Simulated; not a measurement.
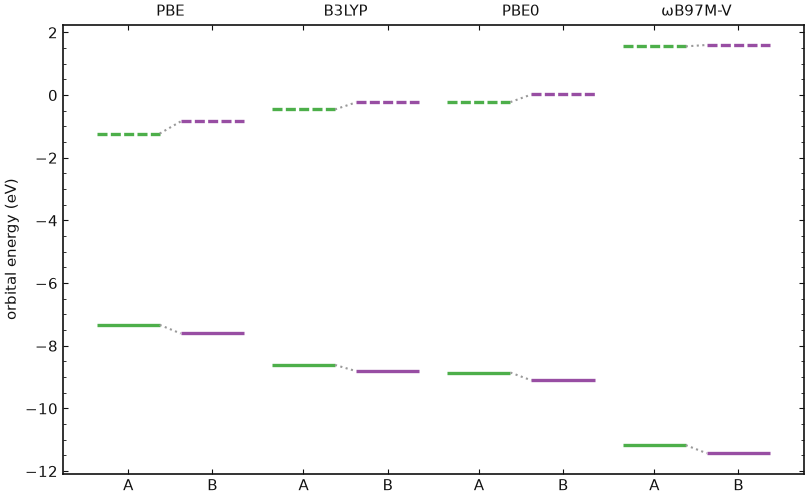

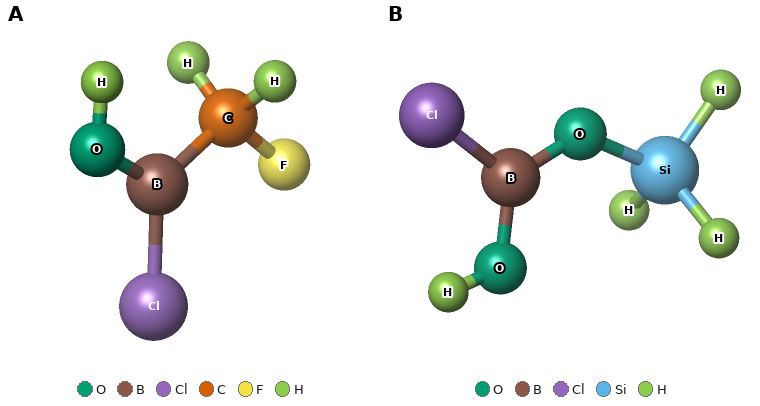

One change: A, CH₃BClFO (SMILES OB(Cl)CF), becomes B, BSiH₄O₂Cl (SMILES OB(Cl)O[SiH3]). CH₂F (bound through C) on B is replaced by SiH₃O (bound through O). HOMO (solid) and LUMO (dashed) computed in def2-TZVPP at PBE0-D4/def2-TZVP geometries, both minima by their frequencies, gas phase. Empty levels above zero depend strongly on the basis.

**What does the change do to HOMO and LUMO?**

PBE: the HOMO falls by 0.28 eV, the LUMO rises by 0.39 eV, and the separation goes from 6.10 to 6.77 eV. B3LYP: the HOMO falls by 0.20 eV, the LUMO rises by 0.22 eV, and the separation goes from 8.16 to 8.58 eV. PBE0: the HOMO falls by 0.25 eV, the LUMO rises by 0.24 eV, and the separation goes from 8.63 to 9.12 eV. ωB97M-V: the HOMO falls by 0.26 eV, the LUMO rises by 0.04 eV, and the separation goes from 12.73 to 13.03 eV.

**Do the functionals agree on the effect?**

They agree on the direction for both levels; the HOMO shift lies between −0.28 and −0.20 eV and the LUMO shift between 0.04 and 0.39 eV, while the separations themselves differ by up to 6.6 eV between functionals.

Note: one conformer of each flexible molecule.
